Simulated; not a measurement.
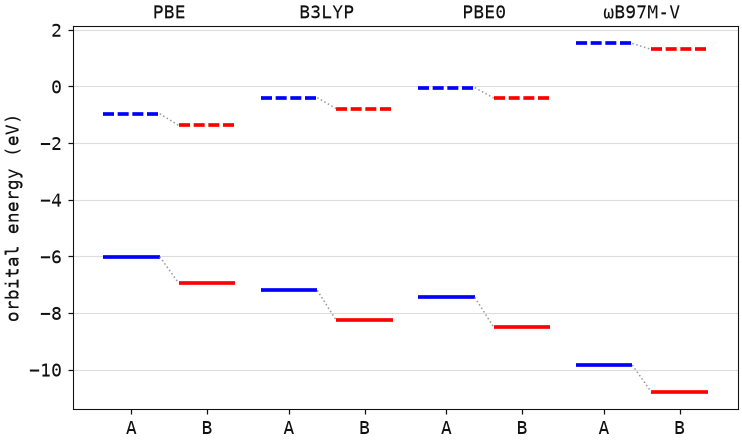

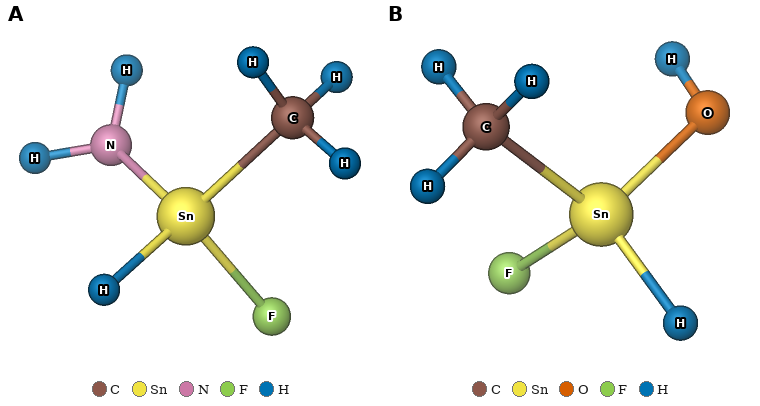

One change: A, CH₆FNSn (SMILES [CH3][Sn@@H]([NH2])[F]), becomes B, CH₅FOSn (SMILES [CH3][Sn@H]([OH])[F]). NH₂ on Sn is replaced by OH. HOMO (solid) and LUMO (dashed) computed in def2-TZVPP at PBE0-D4/def2-TZVP geometries, both minima by their frequencies, gas phase. Empty levels above zero depend strongly on the basis.

Question: What does the change do to HOMO and LUMO?

Answer: PBE: the HOMO falls by 0.93 eV, the LUMO falls by 0.41 eV, and the separation goes from 5.05 to 5.57 eV. B3LYP: the HOMO falls by 1.05 eV, the LUMO falls by 0.38 eV, and the separation goes from 6.80 to 7.47 eV. PBE0: the HOMO falls by 1.05 eV, the LUMO falls by 0.37 eV, and the separation goes from 7.41 to 8.09 eV. ωB97M-V: the HOMO falls by 0.95 eV, the LUMO falls by 0.21 eV, and the separation goes from 11.36 to 12.09 eV.

Question: Do the functionals agree on the effect?

Answer: They agree on the direction for both levels; the HOMO shift lies between −1.05 and −0.93 eV and the LUMO shift between −0.41 and −0.21 eV, while the separations themselves differ by up to 6.5 eV between functionals.

Caveats: core potentials past krypton; spin-orbit coupling is left out, and with Sn it can shift these values.
